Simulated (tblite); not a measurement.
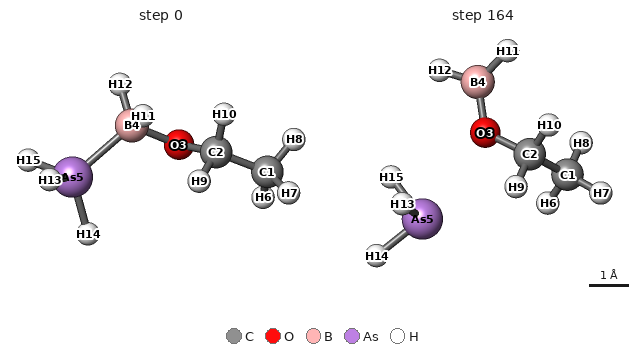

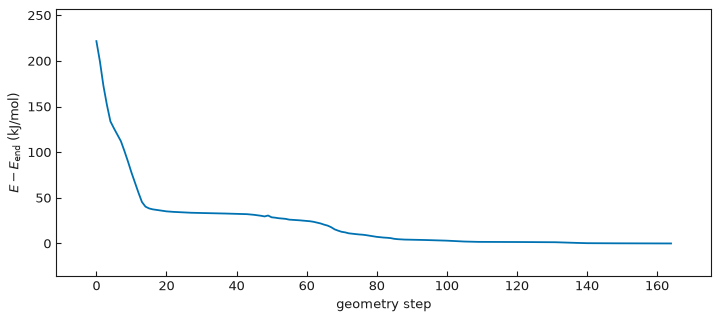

First and last geometry of a relaxation of C2H10AsBO, with the history of the run. A ball-and-stick model, seen at a tilt.

Level of theory: tblite 0.8.0, GFN2-xTB geometry optimisation, gas phase. 

**Read the history and describe the run.**

It converged. The largest move after the best rigid fit is that of H11, 2.11 Å. Largest moves by element: H 2.11 Å, As 1.36 Å, B 1.27 Å, O 1.03 Å, C 0.57 Å. Some distances before and after: B4–As5 2.023 → 3.811 Å, O3–As5 2.950 → 2.802 Å, O3–B4 1.463 → 1.322 Å, As5–H13 1.585 → 1.492 Å. Bonds break: B4–As5 (2.02 → 3.81 Å). Among the angles between lasting bonds that change: H13–As5–H15 109.2° → 90.1°, H13–As5–H14 108.1° → 89.0°, C2–O3–B4 106.8° → 124.1°. Among other motions, groups turn about C2–O3 by about 80°, C1–C2 by about 25°. Over 164 geometry steps the energy falls by 221.7 kJ/mol.

```
step  E − E(0), kJ/mol
   0              0.00
   1            -22.13
   2            -48.80
   3            -69.82
   4            -87.91
   5            -95.46
   6           -102.56
   7           -109.68
   8           -120.36
   9           -131.76
  10           -143.86
  18           -185.44
  26           -187.88
  34           -188.60
  42           -189.40
  51           -193.43
  59           -196.64
  67           -203.87
  75           -211.82
  83           -215.46
  91           -217.67
  99           -218.47
 107           -219.80
 115           -220.01
 123           -220.15
 132           -220.44
 140           -221.37
 148           -221.52
 156           -221.60
 164           -221.68
```
